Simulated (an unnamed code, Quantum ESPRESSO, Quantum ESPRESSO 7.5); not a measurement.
# Mg(0001), 4 layers, one monolayer of Cl on fcc sites: vacuum level and surface dipole

Aim: the work function of each face of Mg(0001), 4 layers, one monolayer of Cl on fcc sites, and how it moves with functional, pseudopotentials and boundary condition.

Program: Quantum ESPRESSO 7.5. Level of theory: plane-wave DFT, PBE, GBRV ultrasoft pseudopotentials (geometry and cross-check by the unnamed code with PAW datasets; geometry under PBE). Results are calculated unless marked as measured.

## Step 1: The structure

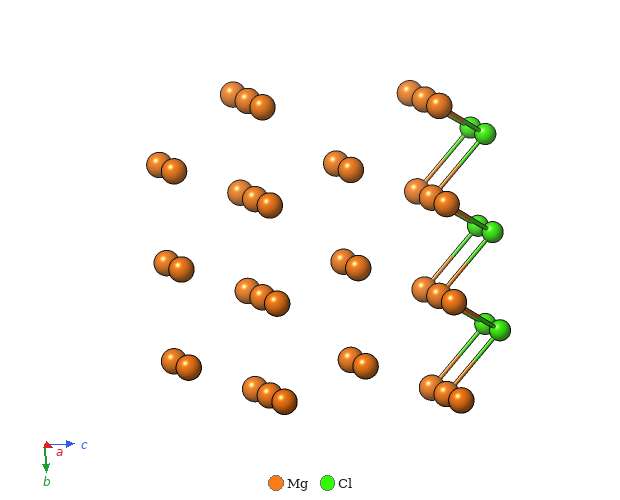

The cell as given, from the side, with the c axis across the page (magnesium orange, chlorine green). 2×3×1 cells are drawn. Bonds to atoms that aren't drawn are left out. Some periodic images of atoms are drawn too.

The cell holds 5 atoms: 4 Mg and 1 Cl. Its edges and angles: a = 3.210 Å, b = 3.210 Å, c = 26.820 Å, α = 90.0°, β = 90.0°, γ = 60.0°. It derives from Mg. Vacuum lies along c.

This run has no spin polarisation although its electron count is odd. A spin-polarised state was not tried and may lie lower.

## Step 2: Relaxation with the unnamed code

The geometry comes first, from a plane-wave PAW code, so that the later runs on this slab share one structure.

input.yaml reads:

```yaml
crystal:
  lattice:
    - [3.21, 0.0, 0.0]
    - [1.605, 2.7799415461, 0.0]
    - [0.0, 0.0, 26.81956]
  atoms:
    - { symbol: Mg, position: [0.6666666667, 0.6666666667, 0.3094756215] }
    - { symbol: Mg, position: [0.0, 0.0, 0.4066628983] }
    - { symbol: Mg, position: [0.6666666667, 0.6666666667, 0.503850175] }
    - { symbol: Mg, position: [0.0, 0.0, 0.6010374518] }
    - { symbol: Cl, position: [0.3333333333, 0.3333333333, 0.6596397179] }
kpoints:
  mp_grid: { grid: [12, 12, 1] }
hamiltonian:
  xc: pbe
scf:
  occupations: { method: fermi_dirac, width: 0.1 }
  convergence: { dr2_threshold: 1.0e-08 }
efield:
  axis: 3
  dipole_correction: true
  ramp_position: 0.97
  ramp_width: 0.04
relax:
  f_tol: 0.01
  constraints: [{ sites: [0, 1] }]
output:
  write_potential: true
  write_density: true
  volumetric_format: npy
```

On the command line:

```
$ dft run input.yaml --threads 4 --pin off --max-ram 8192MiB --backend cpu --events-out ev --progress --plain --runs-dir out
```

Numbers of over 12 decimals in the logs are rounded to 6 here.

Output:

```text
Engine: dft, x86_64-unknown-linux-gnu
Pseudopotentials: kind: paw
Pseudopotential: Mg, paw, valence charge 10, recommended cutoff 420 eV (normal), Mg.paw
Pseudopotential: Cl, paw, valence charge 7, recommended cutoff 420 eV (normal), Cl.paw
Functional definition: PBE
  parameter kappa = 0.804
  parameter beta = 0.066725
  exchange = pbe_x(kappa = kappa, mu = beta*pi^2/3)
  correlation = pbe_c(beta = beta)
Crystal: 5 atoms, lattice volume = 239.327 Å³
Basis set: ecut = 420 eV, 4745 PW (Γ), exchange–correlation on 48×48×360 points (8 copies of the dense FFT grid, shifted against one another)
Bands: 29, of which v1, the nominal top of the filled ones, is band 24 counted from 1 (23 counted from 0)
Symmetry: 6 space group operations
Space group: P3m1 (ITA 156), of the structure as read, at distance tolerance 6.2e-5 Å
k-points: 19 of 144 (time reversal used)
Non-local potential: Mg, projectors of the file, l = 0: 3, l = 1: 2, l = 2: 1
Non-local potential: Cl, projectors of the file, l = 0: 2, l = 1: 2, l = 2: 2
PAW form: soft (Blöchl's): semilocal exchange-correlation on the pseudo side does not see the compensation charge
PAW one-centre angular grid: Mg, 110 points (default); XC on 64 Gauss nodes
PAW one-centre angular grid: Cl, 110 points (default); XC on 64 Gauss nodes
Initial density: superposition of atomic densities (neutral atoms: chi_scale 0, normalization atom), corrected by the library's trained network
Initial wavefunctions: pseudopotential atomic-orbital guess
Functional: x = pbe(κ = 0.804, μ = 0.219515), c = pbe(β = 0.066725)
SCF iter   1: F=—  HF=-8776.532735 eV  |F-HF|=—  |Δ(HF+E_count)|=         —  Δρ=2.10e-3  dr2=4.72e-1  ethr=1.77e-3  p=-0.087 e·Å  D=-6.55e-2 V/Å  ΔV_dip=1.76 eV  dr2_dipole=2.62e-1  V_vac-E_F(+/−)=5.47/3.71 eV  ⟨swp⟩=10.3  Hψ=3094  notcnv=0
efield: sawtooth ramp at fractional position 0.9700 (set: `efield.ramp_position`, or a place that a band, a saddle search or an elastic batch's reference lends), width 0.0400; the density the first Hamiltonian is built on has a dipole p = -0.087 e·Å; the dipole correction subtracts the counter field D = -6.55e-2 V/Å, which shifts the + side's vacuum level by +1.76 eV against the − side's; the planar-averaged density in the ramp window peaks in size at 1.7e-5 e/Å³
preconditioner: auto → LDOS  [insulator: Δε(μ)=0.304 eV  Ē_g=6.141 eV  σ=0.100 eV  W_gap=0.60  n_scr=16 (ndim 8)  ℏωp=8.7 eV  f_vac=0.511  D(μ)=1.51/eV (n_scr^D=8)  ε∞_Penn≈3.0  β→1.0]
SCF iter   2: F=—  HF=-8776.512213 eV  |F-HF|=—  |Δ(HF+E_count)|=   2.05e-2  Δρ=1.26e-3  dr2=2.90e-2  ethr=1.00e-3  p=-0.041 e·Å  D=-3.09e-2 V/Å  ΔV_dip=0.83 eV  dr2_dipole=1.75e-2  V_vac-E_F(+/−)=4.66/3.83 eV  ⟨swp⟩=1.9  Hψ=741  notcnv=0
SCF iter   3: F=—  HF=-8776.509838 eV  |F-HF|=—  |Δ(HF+E_count)|=   2.37e-3  Δρ=8.24e-4  dr2=5.46e-3  ethr=6.17e-5  p=-0.059 e·Å  D=-4.43e-2 V/Å  ΔV_dip=1.19 eV  dr2_dipole=1.39e-5  V_vac-E_F(+/−)=4.96/3.78 eV  ⟨swp⟩=2.2  Hψ=714  notcnv=0
SCF iter   4: F=—  HF=-8776.508619 eV  |F-HF|=—  |Δ(HF+E_count)|=   1.22e-3  Δρ=1.60e-4  dr2=1.24e-4  ethr=1.16e-5  p=-0.054 e·Å  D=-4.05e-2 V/Å  ΔV_dip=1.09 eV  dr2_dipole=2.02e-5  V_vac-E_F(+/−)=4.86/3.77 eV  ⟨swp⟩=2.1  Hψ=688  notcnv=0
SCF iter   5: F=—  HF=-8776.508601 eV  |F-HF|=—  |Δ(HF+E_count)|=   1.81e-5  Δρ=4.35e-5  dr2=6.43e-6  ethr=2.64e-7  p=-0.055 e·Å  D=-4.14e-2 V/Å  ΔV_dip=1.11 eV  dr2_dipole=1.94e-7  V_vac-E_F(+/−)=4.86/3.75 eV  ⟨swp⟩=2.9  Hψ=748  notcnv=0
SCF iter   6: F=—  HF=-8776.508580 eV  |F-HF|=—  |Δ(HF+E_count)|=   2.09e-5  Δρ=1.02e-5  dr2=3.02e-7  ethr=1.37e-8  p=-0.055 e·Å  D=-4.14e-2 V/Å  ΔV_dip=1.11 eV  dr2_dipole=3.94e-13  V_vac-E_F(+/−)=4.86/3.75 eV  ⟨swp⟩=2.2  Hψ=708  notcnv=0
SCF iter   7: F=—  HF=-8776.508580 eV  |F-HF|=—  |Δ(HF+E_count)|=   2.18e-7  Δρ=2.65e-6  dr2=2.25e-8  ethr=6.42e-10  p=-0.055 e·Å  D=-4.15e-2 V/Å  ΔV_dip=1.11 eV  dr2_dipole=5.56e-10  V_vac-E_F(+/−)=4.86/3.75 eV  ⟨swp⟩=2.2  Hψ=709  notcnv=0
SCF iter   8: F=-8776.508580 eV  HF=-8776.508580 eV  |F-HF|=5.63e-9  |Δ(HF+E_count)|=   2.34e-8  Δρ=5.47e-7  dr2=1.00e-9  ethr=2.13e-11  p=-0.055 e·Å  D=-4.15e-2 V/Å  ΔV_dip=1.11 eV  dr2_dipole=3.85e-13  V_vac-E_F(+/−)=4.86/3.75 eV  ⟨swp⟩=9.2  Hψ=3223  notcnv=0
SCF 1 converged in 8 iterations: F = -8776.508580 eV  dr2 = 1.00e-9
  greatest PAW one-centre occupation: 1.000 electrons in one spin orbital (limit 2), on the Mg atom at site 2 (counted from 0), in its partial waves of l = 0
relax step   1: F+E_penalty+E_count = -8776.50858011 eV  Δ(F+E_penalty+E_count) = +0.000e0 eV  max|allowed force component| = 7.275e-2 eV/Å  Δτ_max = 0.0000 Å  (8 SCF iters, accepted)
Initial density: handed on by an earlier stage of this run
Initial wavefunctions: those handed on with the density
iter 1 solved again at ethr=4.35e-5 eV; its pass at ethr=3.10e-3 eV (dr2=2.04e-2 eV) is discarded
SCF iter   1: F=—  HF=-8776.513776 eV  |F-HF|=—  |Δ(HF+E_count)|=         —  Δρ=1.90e-3  dr2=2.34e-2  ethr=4.35e-5  p=-0.055 e·Å  D=-4.15e-2 V/Å  ΔV_dip=1.11 eV  dr2_dipole=2.81e-3  V_vac-E_F(+/−)=4.88/3.77 eV  ⟨swp⟩=1.8  Hψ=2262  notcnv=0
efield: sawtooth ramp at fractional position 0.9700 (set: `efield.ramp_position`, or a place that a band, a saddle search or an elastic batch's reference lends), width 0.0400; the density the first Hamiltonian is built on has a dipole p = -0.055 e·Å; the dipole correction subtracts the counter field D = -4.15e-2 V/Å, which shifts the + side's vacuum level by +1.11 eV against the − side's; the planar-averaged density in the ramp window peaks in size at 2.7e-7 e/Å³
preconditioner: auto → LDOS  [insulator: Δε(μ)=0.312 eV  Ē_g=6.327 eV  σ=0.100 eV  W_gap=0.57  n_scr=16 (ndim 8)  ℏωp=8.7 eV  f_vac=0.516  D(μ)=1.48/eV (n_scr^D=8)  ε∞_Penn≈2.9  β→1.0]
SCF iter   2: F=—  HF=-8776.516670 eV  |F-HF|=—  |Δ(HF+E_count)|=   2.89e-3  Δρ=1.63e-3  dr2=2.78e-2  ethr=4.35e-5  p=-0.050 e·Å  D=-3.76e-2 V/Å  ΔV_dip=1.01 eV  dr2_dipole=5.18e-4  V_vac-E_F(+/−)=4.75/3.75 eV  ⟨swp⟩=2.0  Hψ=735  notcnv=0
SCF iter   3: F=—  HF=-8776.511699 eV  |F-HF|=—  |Δ(HF+E_count)|=   4.97e-3  Δρ=3.82e-4  dr2=8.35e-4  ethr=4.35e-5  p=-0.058 e·Å  D=-4.42e-2 V/Å  ΔV_dip=1.19 eV  dr2_dipole=1.94e-4  V_vac-E_F(+/−)=4.94/3.76 eV  ⟨swp⟩=2.0  Hψ=698  notcnv=0
SCF iter   4: F=—  HF=-8776.511547 eV  |F-HF|=—  |Δ(HF+E_count)|=   1.52e-4  Δρ=1.28e-4  dr2=1.03e-4  ethr=1.78e-6  p=-0.056 e·Å  D=-4.25e-2 V/Å  ΔV_dip=1.14 eV  dr2_dipole=1.47e-5  V_vac-E_F(+/−)=4.90/3.76 eV  ⟨swp⟩=2.0  Hψ=703  notcnv=0
SCF iter   5: F=—  HF=-8776.511545 eV  |F-HF|=—  |Δ(HF+E_count)|=   2.06e-6  Δρ=3.64e-5  dr2=6.08e-6  ethr=2.18e-7  p=-0.056 e·Å  D=-4.25e-2 V/Å  ΔV_dip=1.14 eV  dr2_dipole=8.58e-7  V_vac-E_F(+/−)=4.90/3.76 eV  ⟨swp⟩=2.0  Hψ=671  notcnv=0
SCF iter   6: F=—  HF=-8776.511492 eV  |F-HF|=—  |Δ(HF+E_count)|=   5.36e-5  Δρ=6.33e-6  dr2=1.15e-7  ethr=1.29e-8  p=-0.056 e·Å  D=-4.25e-2 V/Å  ΔV_dip=1.14 eV  dr2_dipole=2.81e-9  V_vac-E_F(+/−)=4.90/3.76 eV  ⟨swp⟩=2.0  Hψ=694  notcnv=0
SCF iter   7: F=—  HF=-8776.511492 eV  |F-HF|=—  |Δ(HF+E_count)|=   1.61e-7  Δρ=1.98e-6  dr2=1.28e-8  ethr=2.13e-11  p=-0.056 e·Å  D=-4.25e-2 V/Å  ΔV_dip=1.14 eV  dr2_dipole=3.68e-10  V_vac-E_F(+/−)=4.90/3.76 eV  ⟨swp⟩=10.2  Hψ=3482  notcnv=0
SCF iter   8: F=-8776.511492 eV  HF=-8776.511492 eV  |F-HF|=1.77e-9  |Δ(HF+E_count)|=   5.62e-9  Δρ=4.31e-7  dr2=7.18e-10  ethr=2.13e-11  p=-0.056 e·Å  D=-4.25e-2 V/Å  ΔV_dip=1.14 eV  dr2_dipole=2.17e-11  V_vac-E_F(+/−)=4.90/3.76 eV  ⟨swp⟩=9.0  Hψ=2945  notcnv=0
SCF 2 converged in 8 iterations: F = -8776.511492 eV  dr2 = 7.18e-10
relax step   2: F+E_penalty+E_count = -8776.51149171 eV  Δ(F+E_penalty+E_count) = -2.912e-3 eV  max|allowed force component| = 4.574e-2 eV/Å  Δτ_max = 0.0840 Å  (8 SCF iters, accepted)
SCF iter   1: F=—  HF=-8776.511901 eV  |F-HF|=—  |Δ(HF+E_count)|=         —  Δρ=1.77e-4  dr2=9.48e-4  ethr=6.00e-6  p=-0.056 e·Å  D=-4.25e-2 V/Å  ΔV_dip=1.14 eV  dr2_dipole=3.06e-4  V_vac-E_F(+/−)=4.90/3.76 eV  ⟨swp⟩=3.1  Hψ=1151  notcnv=0
efield: sawtooth ramp at fractional position 0.9700 (set: `efield.ramp_position`, or a place that a band, a saddle search or an elastic batch's reference lends), width 0.0400; the density the first Hamiltonian is built on has a dipole p = -0.056 e·Å; the dipole correction subtracts the counter field D = -4.25e-2 V/Å, which shifts the + side's vacuum level by +1.14 eV against the − side's; the planar-averaged density in the ramp window peaks in size at 4.2e-7 e/Å³
preconditioner: auto → LDOS  [insulator: Δε(μ)=0.321 eV  Ē_g=6.328 eV  σ=0.100 eV  W_gap=0.59  n_scr=16 (ndim 8)  ℏωp=8.7 eV  f_vac=0.515  D(μ)=1.48/eV (n_scr^D=8)  ε∞_Penn≈2.9  β→1.0]
SCF iter   2: F=—  HF=-8776.511878 eV  |F-HF|=—  |Δ(HF+E_count)|=   2.31e-5  Δρ=1.29e-4  dr2=3.51e-4  ethr=2.02e-6  p=-0.056 e·Å  D=-4.21e-2 V/Å  ΔV_dip=1.13 eV  dr2_dipole=5.41e-5  V_vac-E_F(+/−)=4.89/3.76 eV  ⟨swp⟩=2.0  Hψ=756  notcnv=0
SCF iter   3: F=—  HF=-8776.511851 eV  |F-HF|=—  |Δ(HF+E_count)|=   2.74e-5  Δρ=5.22e-5  dr2=1.76e-5  ethr=7.47e-7  p=-0.055 e·Å  D=-4.16e-2 V/Å  ΔV_dip=1.12 eV  dr2_dipole=3.60e-6  V_vac-E_F(+/−)=4.88/3.76 eV  ⟨swp⟩=2.0  Hψ=650  notcnv=0
SCF iter   4: F=—  HF=-8776.511827 eV  |F-HF|=—  |Δ(HF+E_count)|=   2.34e-5  Δρ=1.48e-5  dr2=1.81e-6  ethr=3.75e-8  p=-0.055 e·Å  D=-4.19e-2 V/Å  ΔV_dip=1.12 eV  dr2_dipole=3.41e-7  V_vac-E_F(+/−)=4.88/3.76 eV  ⟨swp⟩=2.2  Hψ=714  notcnv=0
SCF iter   5: F=—  HF=-8776.511793 eV  |F-HF|=—  |Δ(HF+E_count)|=   3.47e-5  Δρ=4.15e-6  dr2=5.34e-8  ethr=3.84e-9  p=-0.055 e·Å  D=-4.19e-2 V/Å  ΔV_dip=1.12 eV  dr2_dipole=1.67e-10  V_vac-E_F(+/−)=4.88/3.76 eV  ⟨swp⟩=2.0  Hψ=665  notcnv=0
SCF iter   6: F=-8776.511793 eV  HF=-8776.511793 eV  |F-HF|=5.66e-9  |Δ(HF+E_count)|=   6.17e-9  Δρ=8.58e-7  dr2=4.91e-9  ethr=2.13e-11  p=-0.055 e·Å  D=-4.19e-2 V/Å  ΔV_dip=1.12 eV  dr2_dipole=9.24e-10  V_vac-E_F(+/−)=4.88/3.76 eV  ⟨swp⟩=9.8  Hψ=3358  notcnv=0
SCF 3 converged in 6 iterations: F = -8776.511793 eV  dr2 = 4.91e-9
relax step   3: F+E_penalty+E_count = -8776.51179261 eV  Δ(F+E_penalty+E_count) = -3.009e-4 eV  max|allowed force component| = 5.389e-3 eV/Å  Δτ_max = 0.0086 Å  (6 SCF iters, accepted)
NSCF: frozen V_eff on 19 k-points
the band table was solved once a step of the walk had ended and its energy, with any forces and stress, was formed, with the checks that follow a solve (2984 applications of the Hamiltonian). They found nothing against the state; the energy, forces and stress were not computed again (output.eigenvalues in the input reference)
WARN: The input density's exchange-correlation potential varies sharply where the density is thin. Do not read a vacuum level from v_tot or v_xc, or from such a field of the output density. On a cell that repeats whose density bears no net charge and no dipole along the vacuum's axis use v_es (v_loc + v_h of the components); under efield.dipole_correction with no amplitude use v_es + v_field, which holds any external [...]
SCF converged after 6 iterations
Free energy (F): -8776.511793 eV
Harris-Foulkes:  -8776.511793 eV  (|F-HF|=5.66e-9)
Internal energy: -8776.461201 eV  (E = F + TS)
E sigma→0 (E₀):  -8776.486497 eV
Entropy (-TS):   -0.050591 eV (-10.118 meV/atom)
Fermi energy:    0.354206 eV
Dipole field:    D = -0.041863 V/Å  (p = -0.055368 e·Å, saw-weighted, corrected)
Work function:   Φ+ = 4.8834 eV   Φ− = 3.7606 eV
Levels:          The Fermi level and band energies are counted from a zero that moves with the ramp; work functions are not
--- Per-component energies (eV) ---
  E_band       = -1696.546075
  E_kinetic    = 463.555739
  E_local      = -39461.487769  (includes V_loc(G=0)·N_el)
  E_nonlocal   = 411.326375
  E_hartree    = 18635.212087
  E_xc         = -221.841192
  E_vxc        = -270.061842  (∫ρ·V_xc dr)
  E_paw        = -1829.448748  (= ΣΔE_a)
  E_vpaw       = -110.019834  (= ΣTr[D̂ρ^β])
  E_aug_tail   = 0.000077  (compensation charges beyond the density's cutoff)
  E_efield     = 0.001159  (sawtooth field / dipole correction)
  E_vefield    = -0.287295  (∫n·V_field dr)
  E_ewald      = 13226.221069
  E_smearing   = -0.050591  (= −TS)
  E_closure    = 0.000000  (closes the sum)
  Σ components = -8776.511793   (vs F -8776.511793, Δ=0.00e0)
--- Forces (eV/Å), atoms counted from 1 ---
  atom   1  Mg    -0.00000000    -0.00000000    -0.01576097
  atom   2  Mg    -0.00000000     0.00000000     0.02009540
  atom   3  Mg     0.00000000    -0.00000000    -0.00476454
  atom   4  Mg     0.00000000     0.00000000     0.00538899
  atom   5  Cl     0.00000000    -0.00000000    -0.00496635
  max |Σ_I F_I| component: 7.47e-6 eV/Å
--- Band table (eV; the first three rows and the last of 19) ---
  k-point 0: bands = [... 20 lower, -3.2213, -2.1097, -2.1097, -1.2537, 1.1961, 3.2318, 4.2619, 4.9623, ... 1 higher]
  k-point 1: bands = [... 20 lower, -3.1103, -2.4815, -2.1825, -1.1262, 1.3234, 3.3668, 4.4054, 5.0829, ... 1 higher]
  k-point 2: bands = [... 20 lower, -3.3984, -2.7264, -2.3721, -0.7637, 1.6806, 3.7411, 4.8060, 5.3938, ... 1 higher]
  k-point 18: bands = [... 20 lower, 0.0544, 0.0772, 0.1248, 0.7757, 1.0051, 1.0589, 2.5634, 2.6558, ... 1 higher]
--- Relaxed structure (3 steps of the walk, 3 accepted, 0 SCFs on fresh bases) ---
  F+E_penalty+E_count = -8776.51179261 eV   max|allowed force component| = 5.389e-3 eV/Å
  atoms:
    - { symbol: Mg, position: [0.666667, 0.666667, 0.3094756215] }
    - { symbol: Mg, position: [-1.850371707762447e-17, -1.8503717077624468e-17, 0.406663] }
    - { symbol: Mg, position: [0.666667, 0.666667, 0.503013] }
    - { symbol: Mg, position: [-2.1434928502506484e-17, -1.8503717077624465e-17, 0.598301] }
    - { symbol: Cl, position: [0.333333, 0.333333, 0.656789] }
```

Wall time 8.3 s (4 threads of Intel Xeon Platinum 8375C at 2.90GHz (Ice Lake), shared host); peak memory 0.59 GiB; 27 s of CPU time.

Relaxation path:

| step | energy less that of the first step (eV) | largest force component (eV/Å) |
| --- | --- | --- |
| 1 | 0.0000 | 0.0727 |
| 2 | -0.0029 | 0.0457 |
| 3 | -0.0032 | 0.0054 |

Forces are held to the 6 operations that the run works with; a distortion that breaks them can't arise in this run.

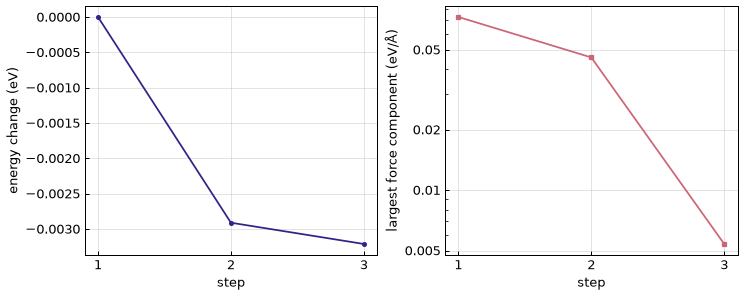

Energy and largest force along the relaxation.

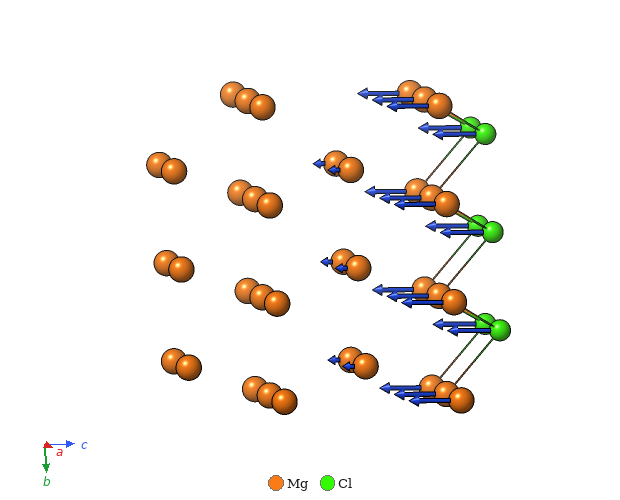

Displacements in the relaxation, exaggerated; the longest in the cell stands for 0.08 Å. Bonds to atoms that aren't drawn are left out. 2×3×1 cells are drawn. Some periodic images of atoms are drawn too.

The atoms that moved most (Å):

| atom | dx | dy | dz | length |
| --- | --- | --- | --- | --- |
| Cl5 | 0.000 | 0.000 | -0.076 | 0.076 |
| Mg4 | 0.000 | 0.000 | -0.073 | 0.073 |
| Mg3 | 0.000 | 0.000 | -0.022 | 0.022 |

 Held were the atoms numbered 1 and 2; the forces quoted are those on the free ones.

This step gave:

* free energy: -8776.5118 eV
* energy at zero smearing: -8776.4865 eV
* smearing term TS: 0.05059 eV
* Fermi energy: 0.3542 eV
* symmetry operations: 6
* work function of the upper face: 4.883 eV
* work function of the lower face: 3.761 eV
* dipole along the normal: -0.05537 e·Å

[end of part 1 of 5]

[Logs are printed without paths, hosts, clocks, repeated set-up lines and the standing remarks that a program may print on its own settings, such as how far it seeks lower states.]

[Hosts, paths, dates, database ids (printed as entryN), source tags and the programs' standing remarks are cut or masked in the printed files.]

[Maps of the electrostatic potential energy from the unnamed code leave out the sawtooth potential of an applied field or a dipole correction, so their vacuum need not be flat; planar profiles and work functions include it.]
